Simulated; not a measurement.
# Grüneisen parameters and expansion of HfN (Fm-3m), part 2 of 3

Wanted: mode Grüneisen parameters of HfN and a free-energy fit over volumes.

DFT LDA, scalar-relativistic, plane waves, PAW; PAW set soft_1.

So far. Step 2 (Probe on a coarse mesh): The start is under -8.0 GPa at this level and looks like a metal on this mesh. Step 5 (Relaxing to small residual forces and stress): The residual pressure is -5.6e-4 GPa, small enough for phonons.

The database entry behind the starting cell differs from later determinations by our own check (about 0.3 % short), so it need not match the best structure at ambient conditions.

### 6. Phonons, V/V0 1

Phonons at this volume give one point of F(V, T); meshes stay fixed along the series.

Input file input.yaml:

```yaml
crystal:
  lattice:
    - [0.0, 2.2340692102, 2.2340692102]
    - [2.2340692102, 0.0, 2.2340692102]
    - [2.2340692102, 2.2340692102, 0.0]
  atoms:
    - { symbol: Hf, position: [0.0, 0.0, 0.0] }
    - { symbol: "N", position: [0.5, 0.5, 0.5] }
kpoints:
  mp_grid: { grid: [16, 16, 16] }
hamiltonian:
  xc: lda
  pseudopotentials: { kind: paw, paw: { folder: soft_1 }, xc_functional: pbe }
scf:
  occupations: { method: methfessel_paxton, width: 0.2 }
  lower_state_search: "off"
output:
  eigenvalues: true
phonons:
  method: dfpt
  qmesh: [4, 4, 4]
  temperatures: { t_max: 1000, t_step: 50 }
  qpath:
    path:
      - [[0.0, 0.0, 0.0], [0.5, 0.0, 0.5], [0.625, 0.25, 0.625]]
      - [[0.375, 0.375, 0.75], [0.0, 0.0, 0.0], [0.5, 0.5, 0.5], [0.5, 0.25, 0.75], [0.5, 0.0, 0.5]]
    npoints: 10
```

The run is started by

```console
dft run input.yaml --threads 8 --pin off --max-ram 16384MiB --backend cpu --events-out ev --progress --plain --runs-dir out
```

Numbers of over 12 decimals in the logs are rounded to 6 here.

Output:

```text
[...]
Crystal: 2 atoms, lattice volume = 22.301 Å³
Basis set: ecut = 420 eV, 411 PW (Γ), exchange–correlation on 48×48×48 points (8 copies of the dense FFT grid, shifted against one another)
Bands: 20, of which v1, the nominal top of the filled ones, is band 16 counted from 1 (15 counted from 0)
Symmetry: 48 space group operations
k-points: 145 of 4096
[...]
SCF iter   1: F=—  HF=-15855.339455 eV  |F-HF|=—  |Δ(HF+E_count)|=         —  Δρ=4.67e-2  dr2=2.98e-1  ethr=3.10e-3  ⟨swp⟩=4.8  Hψ=12429  notcnv=0
[...]
SCF iter  11: F=-15855.277730 eV  HF=-15855.277730 eV  |F-HF|=7.28e-12  |Δ(HF+E_count)|=  4.37e-11  S|Δr|=    0.00e0  Δρ=9.53e-8  dr2=1.19e-12  ethr=1.00e-12  ⟨swp⟩=6.9  Hψ=16817  notcnv=0
SCF 1 converged in 11 iterations: F = -15855.277730 eV  dr2 = 1.19e-12
[...]
phonons: the bands overlap, so this run is a metal and interpolates without the dipole-dipole term. If the crystal is really an insulator or semiconductor, its LO-TO splitting is missing
NSCF: frozen V_eff on 145 k-points
[...]
DFPT response loops at q = (0, 0, 0) (fractional): preconditioner auto → Kerker (q_TF=auto, 2.882 Å⁻¹) (partly filled bands, converged f_vac=0.000); β = 1.00, the filter's whole step (`scf.mixing.beta` (0.50) is not read by the response loops under this deck's `scf.mixing.preconditioner`; to damp them name `kerker` or `kerker_dos`, under which they read `scf.mixing.beta`, and type it under 1.00, their step now; both keys bind the ground state too); Broyden in place of MSR1
[...]
SCF converged after 11 iterations
[...]
Free energy (F): -15855.277730 eV
[...]
Internal energy: -15855.277478 eV  (E = F + TS)
E sigma→0 (E₀):  -15855.277667 eV
Entropy (-TS):   -0.000252 eV (-0.126 meV/atom)
Fermi energy:    22.546796 eV
[...]
--- Band table (eV; the first three rows and the last of 145) ---
  k-point 0: bands = [... 12 lower, 19.6482, 19.6482, 19.6482, 22.1079, 22.1079, 22.1079, 24.5065, 24.5065]
  k-point 1: bands = [... 12 lower, 19.2261, 19.3832, 19.3832, 22.2483, 22.2530, 22.2530, 24.8350, 24.8350]
  k-point 2: bands = [... 12 lower, 18.2916, 18.7818, 18.7818, 22.4912, 22.6275, 22.6275, 25.6793, 25.6793]
  k-point 144: bands = [... 12 lower, 16.3075, 17.0697, 17.0697, 23.7131, 23.7131, 28.2776, 28.4183, 28.9269]
--- Phonons (Γ-DFPT): 2 representative perturbations + reference (Σ response iterations 6) ---
  ASR residual: 2.148e-5 → 0.000e0 eV/Å²; symmetrization residual: 2.001e-6 eV/Å²
  ASR residual per site (eV/Å²): 2.15e-5 1.08e-6
  Γ frequencies (cm⁻¹): 0.00 0.00 0.00 514.63 514.63 514.63
--- Phonons (arbitrary-q DFPT): 8 irreducible q on the 4×4×4 mesh ---
  q = [0.0000, 0.0000, 0.0000] (star 1, of the zone-centre solve; hermiticity 3.16e-7, symmetrization 5.78e-13): -0.00 -0.00 0.00 514.63 514.63 514.63
  q = [0.0000, 0.0000, 0.2500] (star 8, 2 solved perturbations on 2176 of 4096 k-point pairs; hermiticity 7.55e-8, symmetrization 2.49e-12): 100.97 100.97 155.67 523.56 544.27 544.27
[...]
q = [0.0000, 0.2500, 0.2500] (star 6, 4 solved perturbations in 3616 linear systems a pass and spin channel, the states on 1160 of 4096 k-point pairs; hermiticity 2.17e-7, symmetrization 3.77e-13): 108.72 108.72 144.31 502.64 502.64 556.52
[...]
sum rule: each row above includes the acoustic sum rule's correction from the zone centre's row sums; it moved no ω² by more than (0.18 cm⁻¹)²
  mesh force constants: q→R imaginary residual 3.50e-18; ASR residual 2.148e-5 → 0.000e0 eV/Å²; symmetrization residual 1.066e-14 eV/Å²
  interpolated dispersion: 62 rows × 6 modes
  density of states and harmonic sums: on the 24×24×24 q-mesh, interpolated from the force constants of a 4×4×4 supercell (no non-analytic term)
  largest difference from the sums on the solved wave vectors: F 1.12e-2 eV, S 1.53e-5 and C_V 4.02e-6 eV/K
  zero-point energy: 0.123577 eV/cell   skipped modes (ω ≤ 0): 3   left out of the sums: 3.62e-5 of the cell's modes: C_V's classical limit lies that fraction below 3 k_B per atom; for a crystal, a wire or a layer, F and S can be off by more, and a phonons.interpolated_qmesh denser along its periods is the remedy for the sampling
```

The job ended after 3.7 min (8 threads of Arm Neoverse V2, shared host; peak memory 4.8 GiB; 27 min of CPU time).

Numbers from this step:

- Γ frequencies: 0, 0, 0, 514.6, 514.6, 514.6 cm⁻¹ (negative: imaginary)
- lowest frequency on the path: 0 cm⁻¹
- zero-point energy: 0.1236 eV/cell
- point group: m-3m
- highest frequency: 560.8 cm⁻¹
- Debye temperature from the second moment: 717 K

No LO-TO term. The phonon branches at the labelled points (cm⁻¹):

```tsv
point	branch 1	branch 2	branch 3	branch 4	branch 5	branch 6
Γ	0	0	0	515	515	515
X	150	150	172	501	526	526
U	138	152	163	478	533	547
jump to K	138	152	163	478	533	547
Γ	0	0	0	515	515	515
L	123	123	151	529	546	546
W	122	163	163	498	498	535
X	150	150	172	501	526	526
```

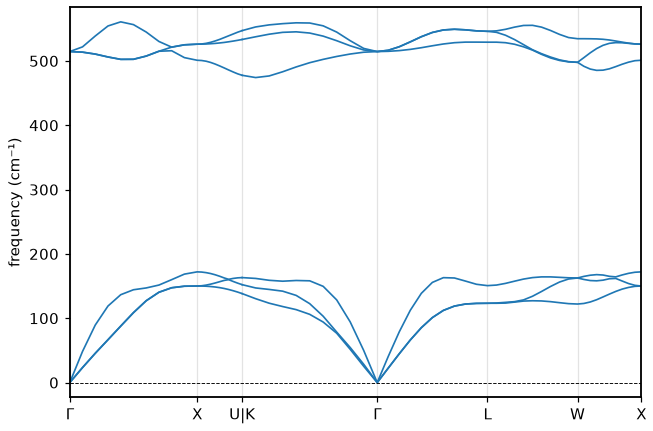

Phonon branches along the path.

The phonon density of states has structure finer than the step of the table below, so its rows give means over 50 cm⁻¹, whole bins alone (the curve runs from 2.5 to 562 cm⁻¹). Peaks (cm⁻¹: height): 122.5: 0.0649, 162.5: 0.0935, 527.5: 0.0574, 542.5: 0.0567, 552.5: 0.0593.

Tetrahedra on 24 24 24, mean over bins of 5 cm⁻¹. The phonon density of states by wavenumber; means over each step:

```tsv
wavenumber (cm⁻¹)	phonon density of states (1/cm⁻¹/cell)
50	0.00133
100	0.0161
150	0.0425
200	8.0e-6
250	0
300	0
350	0
400	0
450	9.7e-5
500	0.0257
```

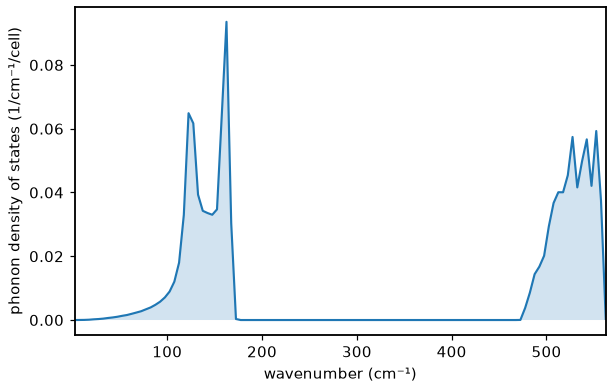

Phonon density of states, plotted against wavenumber.

Harmonic. Thermo, by row:

```tsv
T (K)	F_vib (meV/atom)	S (J/mol-atom/K)	C_V (J/mol-atom/K)
0	61.79	0	0
50	61.61	1.469	4.066
100	59.65	6.181	9.451
150	55.26	10.68	12.85
200	48.65	14.78	15.72
250	40	18.54	17.92
300	29.5	21.95	19.53
350	17.3	25.06	20.69
400	3.57	27.88	21.53
450	-11.55	30.45	22.16
500	-27.95	32.81	22.63
550	-45.52	34.99	23
600	-64.18	37	23.29
650	-83.85	38.88	23.52
700	-104.5	40.62	23.7
750	-125.9	42.27	23.86
800	-148.2	43.81	23.98
850	-171.3	45.27	24.09
900	-195.1	46.65	24.18
950	-219.7	47.95	24.25
1000	-244.8	49.2	24.32
```

The modes has structure finer than the step of the table below, so its rows give means over 50 cm⁻¹, whole bins alone (the curve runs from -10 to 587 cm⁻¹). Peaks (cm⁻¹: height): Hf 125.2: 0.0581, 162.8: 0.0677; N 542.2: 0.0508.

Phonopy on the run's constants, 21x21x21 mesh, Gaussian sigma 4.3 cm⁻¹. Modes against wavenumber; means over each step; values in 1/cm⁻¹/cell:

```tsv
wavenumber (cm⁻¹)	Hf	N
50	0.00129	8.3e-5
100	0.0158	3.0e-4
150	0.0417	6.5e-4
200	1.7e-4	2.9e-6
250	0	0
300	0	0
350	0	0
400	0	0
450	5.7e-6	1.9e-4
500	7.0e-4	0.0249
550	3.2e-4	0.0338
```

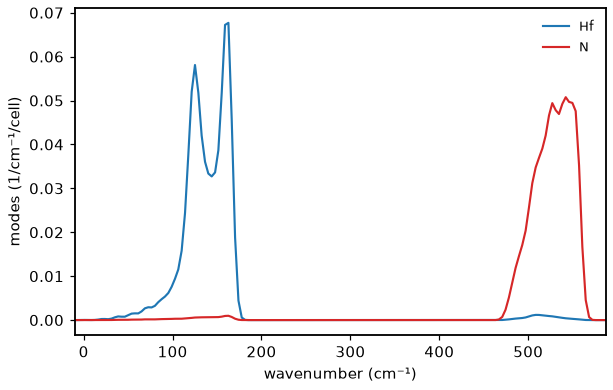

Modes, plotted against wavenumber.

No LO-TO term. Modes at Γ, with each element's share of the kinetic energy:

```tsv
mode	frequency (cm⁻¹)	symmetry	Hf %	N %
1	0.0	T1u	93	7
2	0.0	T1u	93	7
3	0.0	T1u	93	7
4	514.6	T1u	7	93
5	514.6	T1u	7	93
6	514.6	T1u	7	93
```

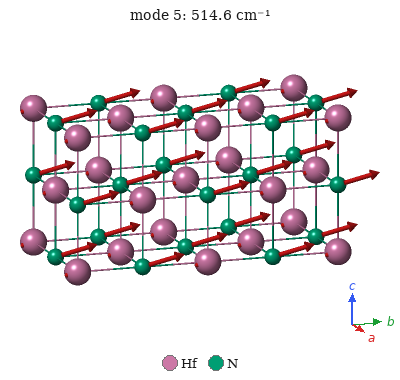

Displacement patterns of mode 5 at Γ; arrows are exaggerated. 1×2×1 conventional cells are drawn. Some periodic images of atoms are drawn too.

No mode is imaginary beyond numerical noise at the solved wavevectors.

### 7. A cell at another volume, V/V0 1.015

Symmetry fixes every atom, so a single point at the scaled cell gives the energy and pressure of this member.

input.yaml, the sections that differ from step 6:

```yaml
crystal:
  lattice:
    - [0.0, 2.2451841654, 2.2451841654]
    - [2.2451841654, 0.0, 2.2451841654]
    - [2.2451841654, 2.2451841654, 0.0]
  atoms:
    - { symbol: Hf, position: [0.0, 0.0, 0.0] }
    - { symbol: "N", position: [0.5, 0.5, 0.5] }
output:
  forces: true
  stress: true
  eigenvalues: true
# kpoints, hamiltonian, scf: as in step 6
# phonons: removed
```

Output:

```text
[...]
Crystal: 2 atoms, lattice volume = 22.635 Å³
Basis set: ecut = 420 eV, 459 PW (Γ)
Bands: 20, of which v1, the nominal top of the filled ones, is band 16 counted from 1 (15 counted from 0)
Symmetry: 48 space group operations
[...]
k-points: 145 of 4096
[...]
SCF iter   1: F=—  HF=-15855.329696 eV  |F-HF|=—  |Δ(HF+E_count)|=         —  Δρ=4.58e-2  dr2=2.79e-1  ethr=3.10e-3  ⟨swp⟩=4.8  Hψ=12542  notcnv=0
[...]
SCF iter   8: F=-15855.273127 eV  HF=-15855.273127 eV  |F-HF|=3.96e-8  |Δ(HF+E_count)|=   2.53e-7  S|Δr|=    0.00e0  Δρ=2.07e-5  dr2=8.30e-8  ethr=3.23e-10  ⟨swp⟩=6.2  Hψ=17110  notcnv=0
the search or the solves at the SCF's close seem to have found levels that the self-consistency loop had missed (the run counts 1). By its estimate they hold under 1e-12 electrons; where the run keeps them, the occupations were computed again with them
SCF 1 converged in 8 iterations: F = -15855.273127 eV  dr2 = 8.30e-8
[...]
SCF converged after 8 iterations
[...]
Free energy (F): -15855.273127 eV
[...]
Internal energy: -15855.272949 eV  (E = F + TS)
E sigma→0 (E₀):  -15855.273082 eV
Entropy (-TS):   -0.000178 eV (-0.089 meV/atom)
Fermi energy:    22.202122 eV
[...]
--- Stress (GPa, compression-positive) ---
       -4.350361      -0.000000       0.000000
       -0.000000      -4.350361       0.000000
        0.000000       0.000000      -4.350361
  P = ⅓ Tr σ = -4.3504 GPa (-43.504 kbar)
--- Band table (eV; the first three rows and the last of 145) ---
  k-point 0: bands = [... 12 lower, 19.3127, 19.3127, 19.3127, 21.7746, 21.7746, 21.7746, 24.1278, 24.1278]
  k-point 1: bands = [... 12 lower, 18.8957, 19.0555, 19.0555, 21.9105, 21.9168, 21.9168, 24.4492, 24.4492]
  k-point 2: bands = [... 12 lower, 17.9686, 18.4664, 18.4664, 22.1444, 22.2846, 22.2846, 25.2761, 25.2761]
  k-point 144: bands = [... 12 lower, 16.0218, 16.7469, 16.7469, 23.3490, 23.3490, 27.8173, 27.9224, 28.4418]
```

The job ended after 0.9 s (8 threads; peak memory 0.38 GiB).

Numbers from this step:

| Property | Result |
| --- | --- |
| pressure | -4.350 GPa |
| volume per atom | 11.32 Å³/atom |

The run ends at a pressure of -4.35 GPa.

### 8. Lattice dynamics at this volume, V/V0 1.015

The same q-mesh and k-mesh are kept at every volume, so that much of their error can cancel in the differences.

Changes to input.yaml since step 7:

```diff
@@ -17,4 +17,11 @@
 output:
-  forces: true
-  stress: true
   eigenvalues: true
+phonons:
+  method: dfpt
+  qmesh: [4, 4, 4]
+  temperatures: { t_max: 1000, t_step: 50 }
+  qpath:
+    path:
+      - [[0.0, 0.0, 0.0], [0.5, 0.0, 0.5], [0.625, 0.25, 0.625]]
+      - [[0.375, 0.375, 0.75], [0.0, 0.0, 0.0], [0.5, 0.5, 0.5], [0.5, 0.25, 0.75], [0.5, 0.0, 0.5]]
+    npoints: 10
```

Output:

```text
[...]
Crystal: 2 atoms, lattice volume = 22.635 Å³
Basis set: ecut = 420 eV, 459 PW (Γ), exchange–correlation on 48×48×48 points (8 copies of the dense FFT grid, shifted against one another)
Bands: 20, of which v1, the nominal top of the filled ones, is band 16 counted from 1 (15 counted from 0)
Symmetry: 48 space group operations
k-points: 145 of 4096
[...]
k-point 144: bands = [... 12 lower, 16.0218, 16.7469, 16.7469, 23.3490, 23.3490, 27.8175, 27.9226, 28.4419]
[...]
ASR residual: 1.313e-5 → 0.000e0 eV/Å²; symmetrization residual: 2.026e-6 eV/Å²
  ASR residual per site (eV/Å²): 1.31e-5 8.69e-6
  Γ frequencies (cm⁻¹): 0.00 0.00 0.00 500.17 500.17 500.17
--- Phonons (arbitrary-q DFPT): 8 irreducible q on the 4×4×4 mesh ---
[...]
interpolated dispersion: 62 rows × 6 modes
[...]
[key lines of the parts left out:]
SCF converged after 11 iterations
Free energy (F): -15855.273127 eV
Fermi energy:    22.202214 eV
```

Elapsed: 3.7 min, on 8 threads; peak memory 4.9 GiB; 28 min of CPU time.

No mode is imaginary beyond numerical noise at the solved wavevectors. The highest zone-centre mode (no LO–TO term) moved by -2.8 % for a volume change of +1.5 %.

### 9. A cell at another volume, V/V0 0.985

Symmetry fixes every atom, so a single point at the scaled cell gives the energy and pressure of this member.

The cell differs from the one that the last finished run ended in (a 3.175 → 3.144 Å, b 3.175 → 3.144 Å, c 3.175 → 3.144 Å).

input.yaml, the sections that differ from step 8:

```yaml
crystal:
  lattice:
    - [0.0, 2.2228425423, 2.2228425423]
    - [2.2228425423, 0.0, 2.2228425423]
    - [2.2228425423, 2.2228425423, 0.0]
  atoms:
    - { symbol: Hf, position: [0.0, 0.0, 0.0] }
    - { symbol: "N", position: [0.5, 0.5, 0.5] }
output:
  forces: true
  stress: true
  eigenvalues: true
# kpoints, hamiltonian, scf: as in step 8
# phonons: removed
```

Output:

```text
[...]
Crystal: 2 atoms, lattice volume = 21.966 Å³
Basis set: ecut = 420 eV, 411 PW (Γ)
Bands: 20, of which v1, the nominal top of the filled ones, is band 16 counted from 1 (15 counted from 0)
Symmetry: 48 space group operations
[...]
k-points: 145 of 4096
[...]
--- Band table (eV; the first three rows and the last of 145) ---
  k-point 0: bands = [... 12 lower, 19.9913, 19.9913, 19.9913, 22.4498, 22.4498, 22.4498, 24.8949, 24.8949]
  k-point 1: bands = [... 12 lower, 19.5661, 19.7205, 19.7205, 22.5947, 22.5978, 22.5978, 25.2309, 25.2309]
  k-point 2: bands = [... 12 lower, 18.6238, 19.1058, 19.1058, 22.8465, 22.9793, 22.9793, 26.0930, 26.0930]
  k-point 144: bands = [... 12 lower, 16.6023, 17.4039, 17.4039, 24.0883, 24.0883, 28.7503, 28.9287, 29.4259]
[key lines of the parts left out:]
SCF converged after 8 iterations
Free energy (F): -15855.272850 eV
Fermi energy:    22.900646 eV
P = ⅓ Tr σ = 4.7091 GPa (47.091 kbar)
```

The job ended after 0.69 s (8 threads; peak memory 0.37 GiB; 3.6 s of CPU time).

The run ends at a pressure of 4.71 GPa.

### 10. Phonons, V/V0 0.985

Phonons at this volume give one point of F(V, T); meshes stay fixed along the series.

Changes to input.yaml since step 9:

```diff
@@ -17,4 +17,11 @@
 output:
-  forces: true
-  stress: true
   eigenvalues: true
+phonons:
+  method: dfpt
+  qmesh: [4, 4, 4]
+  temperatures: { t_max: 1000, t_step: 50 }
+  qpath:
+    path:
+      - [[0.0, 0.0, 0.0], [0.5, 0.0, 0.5], [0.625, 0.25, 0.625]]
+      - [[0.375, 0.375, 0.75], [0.0, 0.0, 0.0], [0.5, 0.5, 0.5], [0.5, 0.25, 0.75], [0.5, 0.0, 0.5]]
+    npoints: 10
```

Output:

```text
[...]
Crystal: 2 atoms, lattice volume = 21.966 Å³
Basis set: ecut = 420 eV, 411 PW (Γ), exchange–correlation on 48×48×48 points (8 copies of the dense FFT grid, shifted against one another)
Bands: 20, of which v1, the nominal top of the filled ones, is band 16 counted from 1 (15 counted from 0)
Symmetry: 48 space group operations
k-points: 145 of 4096
[...]
k-point 144: bands = [... 12 lower, 16.6022, 17.4039, 17.4039, 24.0883, 24.0883, 28.7504, 28.9288, 29.4261]
[...]
ASR residual: 2.823e-5 → 0.000e0 eV/Å²; symmetrization residual: 2.098e-6 eV/Å²
  ASR residual per site (eV/Å²): 2.82e-5 6.40e-6
  Γ frequencies (cm⁻¹): 0.00 0.00 0.00 529.36 529.36 529.36
--- Phonons (arbitrary-q DFPT): 8 irreducible q on the 4×4×4 mesh ---
[...]
interpolated dispersion: 62 rows × 6 modes
[...]
[key lines of the parts left out:]
SCF converged after 11 iterations
Free energy (F): -15855.272851 eV
Fermi energy:    22.900689 eV
```

The job ended after 3.5 min (8 threads; peak memory 4.8 GiB; 26 min of CPU time).

No mode is imaginary beyond numerical noise at the solved wavevectors. The highest zone-centre mode (no LO–TO term) moved by +2.9 % for a volume change of -1.5 %.

### 11. A cell at another volume, V/V0 1.03

Symmetry fixes every atom, so a single point at the scaled cell gives the energy and pressure of this member.

input.yaml, the sections that differ from step 10:

```yaml
crystal:
  lattice:
    - [0.0, 2.256190146, 2.256190146]
    - [2.256190146, 0.0, 2.256190146]
    - [2.256190146, 2.256190146, 0.0]
  atoms:
    - { symbol: Hf, position: [0.0, 0.0, 0.0] }
    - { symbol: "N", position: [0.5, 0.5, 0.5] }
output:
  forces: true
  stress: true
  eigenvalues: true
# kpoints, hamiltonian, scf: as in step 10
# phonons: removed
```

Output:

```text
[...]
Crystal: 2 atoms, lattice volume = 22.970 Å³
Basis set: ecut = 420 eV, 459 PW (Γ)
Bands: 20, of which v1, the nominal top of the filled ones, is band 16 counted from 1 (15 counted from 0)
Symmetry: 48 space group operations
[...]
k-points: 145 of 4096
[...]
--- Band table (eV; the first three rows and the last of 145) ---
  k-point 0: bands = [... 12 lower, 18.9891, 18.9891, 18.9891, 21.4497, 21.4497, 21.4497, 23.7590, 23.7590]
  k-point 1: bands = [... 12 lower, 18.5750, 18.7374, 18.7374, 21.5815, 21.5892, 21.5892, 24.0735, 24.0735]
  k-point 2: bands = [... 12 lower, 17.6548, 18.1604, 18.1604, 21.8068, 21.9504, 21.9504, 24.8138, 24.8839]
  k-point 144: bands = [... 12 lower, 15.7443, 16.4342, 16.4342, 22.9945, 22.9945, 27.3695, 27.4406, 27.9700]
[key lines of the parts left out:]
SCF converged after 8 iterations
Free energy (F): -15855.259807 eV
Fermi energy:    21.866431 eV
P = ⅓ Tr σ = -8.3721 GPa (-83.721 kbar)
```

Wall time 0.69 s (8 threads); peak memory 0.38 GiB.

The run ends at a pressure of -8.37 GPa.

### 12. Lattice dynamics at this volume, V/V0 1.03

Phonons at this volume give one point of F(V, T); meshes stay fixed along the series.

Changes to input.yaml since step 11:

```diff
@@ -17,4 +17,11 @@
 output:
-  forces: true
-  stress: true
   eigenvalues: true
+phonons:
+  method: dfpt
+  qmesh: [4, 4, 4]
+  temperatures: { t_max: 1000, t_step: 50 }
+  qpath:
+    path:
+      - [[0.0, 0.0, 0.0], [0.5, 0.0, 0.5], [0.625, 0.25, 0.625]]
+      - [[0.375, 0.375, 0.75], [0.0, 0.0, 0.0], [0.5, 0.5, 0.5], [0.5, 0.25, 0.75], [0.5, 0.0, 0.5]]
+    npoints: 10
```

Output:

```text
[...]
Crystal: 2 atoms, lattice volume = 22.970 Å³
Basis set: ecut = 420 eV, 459 PW (Γ), exchange–correlation on 48×48×48 points (8 copies of the dense FFT grid, shifted against one another)
Bands: 20, of which v1, the nominal top of the filled ones, is band 16 counted from 1 (15 counted from 0)
Symmetry: 48 space group operations
k-points: 145 of 4096
[...]
k-point 144: bands = [... 12 lower, 15.7443, 16.4342, 16.4342, 22.9945, 22.9945, 27.3697, 27.4408, 27.9702]
[...]
ASR residual: 1.179e-4 → 0.000e0 eV/Å²; symmetrization residual: 1.936e-6 eV/Å²
  ASR residual per site (eV/Å²): 1.18e-4 6.47e-5
  Γ frequencies (cm⁻¹): 0.00 0.00 0.00 485.94 485.94 485.94
--- Phonons (arbitrary-q DFPT): 8 irreducible q on the 4×4×4 mesh ---
[...]
interpolated dispersion: 62 rows × 6 modes
[...]
[key lines of the parts left out:]
SCF converged after 10 iterations
Free energy (F): -15855.259807 eV
Fermi energy:    21.866511 eV
```

Run time: 3.6 min. Hardware: 8 threads; peak memory 4.9 GiB.

No mode is imaginary beyond numerical noise at the solved wavevectors. The highest zone-centre mode (no LO–TO term) moved by -5.6 % for a volume change of +3.0 %.

(Part 2 of 3 ends here.)

[Logs are printed without paths, hosts, clocks, repeated set-up lines and the standing remarks that a program may print on its own settings, such as how far it seeks lower states.]

[Hosts, paths, dates, database ids (printed as entryN), source tags and the programs' standing remarks are cut or masked in the printed files.]

[A step with changed settings may run another functional than the one named; its input shows which.]

[Of the runs on displaced cells, only some may be shown.]
